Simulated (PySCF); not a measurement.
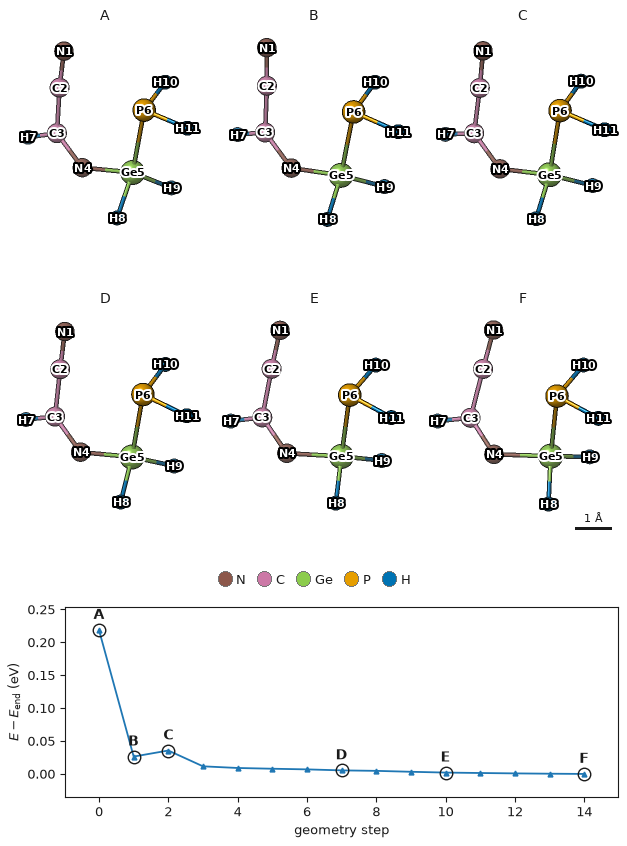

Frames of a relaxation of C₂H₅GeN₂P, marked on the history of the run. The picture is a ball-and-stick view, seen from a free direction.

The start comes from GFN2-xTB. Its atoms were then displaced at random by about 0.01 Å.

Computed with PySCF 2.14.0, density-fitted response routines, PBE0-D3(BJ)/def2-SVP geometry optimisation, gas phase. 

What happens along the run?

Answer. After 14 geometry steps the energy has fallen by 0.219 eV. The atom that moves furthest after the best rigid fit is N1 (0.59 Å). Largest moves by element: N 0.59 Å, H 0.45 Å, C 0.25 Å, P 0.18 Å, Ge 0.07 Å. Near-neighbour distances that change, for instance: P6–H10 1.379 → 1.426 Å, P6–H11 1.389 → 1.432 Å, Ge5–H9 1.497 → 1.540 Å, C3–N4 1.229 → 1.263 Å. Among the angles between lasting bonds that change: H8–Ge5–H9 104.5° → 110.5°, N4–Ge5–H8 97.9° → 103.8°, P6–Ge5–H9 120.7° → 115.4°. Among other motions, groups turn about N4–Ge5 by about 25°. From step 0 to 1: N1 moves most (0.21 Å), energy −0.192 eV. From step 1 to 2: N1 moves most (0.24 Å), energy +0.009 eV. From step 2 to 7: N1 moves most (0.15 Å), energy −0.030 eV. From step 7 to 10: N1 moves most (0.26 Å), energy −0.003 eV. From step 10 to 14: N1 moves most (0.21 Å), energy −0.002 eV.

```tsv
step	E − E(0), eV
0	0.0000
1	-0.1924
2	-0.1832
3	-0.2072
4	-0.2097
5	-0.2108
6	-0.2118
7	-0.2134
8	-0.2141
9	-0.2155
10	-0.2167
11	-0.2173
12	-0.2179
13	-0.2184
14	-0.2188
```

Timing: the PBE0-D3(BJ)/def2-SVP geometry optimisation behind this (11 atoms in its input) took 2.2 min on one thread of Arm Neoverse V1, with a peak memory of 0.55 GiB. The host was shared with other jobs, which can slow a run.
